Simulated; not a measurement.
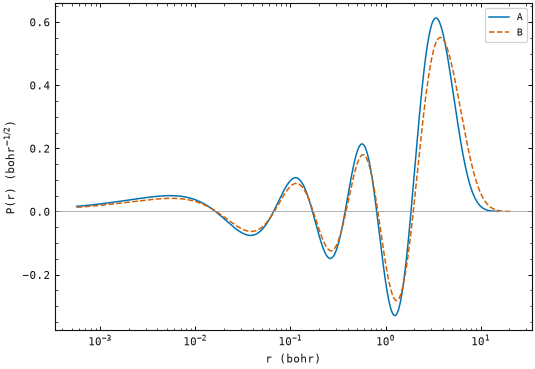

Two nuclei with the same 88 electrons, [Rn] 7s2, were computed: Ac⁺; Ra. The calculation used the in-house radial solver at this level: scalar-relativistic Kohn-Sham, LB94 model potential, spin-unpolarised, spherical densities, finite nucleus.

The plot shows P(r) = r R(r) of the 7s orbital in both runs (large components where relativistic).

### Which curve belongs to which run?

A is Ac⁺ (⟨r⟩ = 3.76 bohr, eigenvalue −12.9 eV); B is Ra (⟨r⟩ = 4.39 bohr, eigenvalue −6.07 eV). The larger nuclear charge pulls the orbital in.

Timing: of two timed runs behind this, the shorter needed 3.4 s of wall time and the longer 6.8 s, on one thread (processor not recorded).
